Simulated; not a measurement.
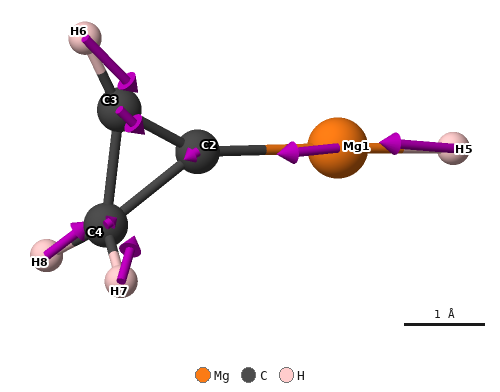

This is a relaxation of C$_{3}$H$_{4}$Mg. The starting structure is drawn; purple arrows show the displacements, 30 times their true length. The two geometries are superimposed by the best rigid fit.

Style: ball-and-stick. Shown at a tilt.



These are results of RKS PBE0-D4/def2-TZVP, not measurements.

Input
```yaml
crystal:
  periodic: [false, false, false]
  atoms:
    - {symbol: Mg, position_ang: [-0.918092, 1.854202, -0.917647]}
    - {symbol: C, position_ang: [0.031262, 0.292306, 0.035144]}
    - {symbol: C, position_ang: [0.881904, -0.244986, 0.898263]}
    - {symbol: C, position_ang: [0.138747, -1.267795, 0.127912]}
    - {symbol: H, position_ang: [-1.727796, 3.115882, -1.731058]}
    - {symbol: H, position_ang: [1.639812, -0.077858, 1.674264]}
    - {symbol: H, position_ang: [0.637903, -1.828800, -0.690362]}
    - {symbol: H, position_ang: [-0.683740, -1.842951, 0.603484]}
basis:
  gaussian: {orbitals: def2-TZVP}
hamiltonian: {xc: pbe0, dispersion: d4}
relax: {f_tol: 0.005, max_steps: 200}
```

Launched with:
```bash
dft run in.yaml --threads 2 --pin off --events-out ev --progress --plain --max-ram 4352MiB
```

**What happened in the run?**

Over 3 geometry steps the energy falls by 0.041 eV. Largest force component: 0.7 eV/Å at the start, 0.0035 eV/Å at the end. The largest moves after the best rigid fit, 0.037 Å, are those of H5 and H6. By element the largest moves are H 0.037 Å, Mg 0.030 Å, C 0.018 Å. Near-neighbour distances that change, for instance: Mg1–C2 2.061 → 2.038 Å, C2–C3 1.326 → 1.304 Å, C4–H7 1.111 → 1.091 Å, C3–H6 1.098 → 1.079 Å. Cost: 14 s on 2 threads of Arm Neoverse V2 (shared host).
